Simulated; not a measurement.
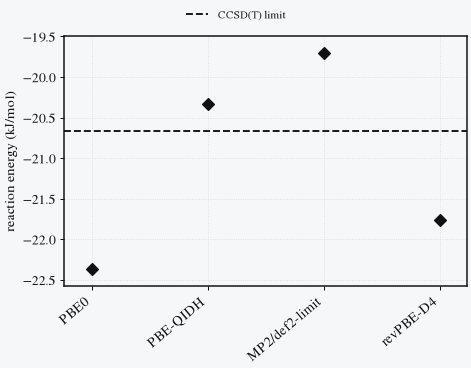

Electronic reaction energy of C₂H₆ClInO (C[CH2][In]([OH])[Cl]) + InSiH₃OF₂ ([F][In]([F])[O][SiH3]) → InSiH₄O₂Cl ([OH][In]([Cl])[O][SiH3]) + C₂H₅F₂In (C[CH2][In]([F])[F]) (SMILES in brackets) at several levels (functionals in def2-TZVPP unless a basis is named), isolated molecules at PBE0-D4 triple-zeta geometries, minima by their frequencies, no zero-point or thermal terms. The line is frozen-core CCSD(T) at the basis limit (MP2 extrapolated from triple and quadruple zeta, plus CCSD(T) less MP2 in a smaller set). PBE-QIDH holds a correlation term that converges slowly with the basis, so part of the distance to the limit is basis error. No dispersion term is added to PBE0 and PBE-QIDH. Core potentials past Kr.

What do zero-point energy and temperature add?

Zero-point change 0.6 kJ/mol; at 298.15 K and 1 bar the CCSD(T) limit plus thermal terms gives an enthalpy of reaction of −20.4 and a free energy of −18.6 kJ/mol (harmonic PBE0-D4 modes, ideal gas).

Which level comes closest to the line (CCSD(T) limit), and which misses most?

Closest PBE-QIDH (−20.3 kJ/mol), against −20.7 kJ/mol; farthest PBE0 (−22.4 kJ/mol).

Known limits of this run: outer-core shells are correlated without core-valence functions, which makes the correlated values less sure; spin-orbit coupling is left out, and with In it can shift these values; one conformer of each flexible molecule.
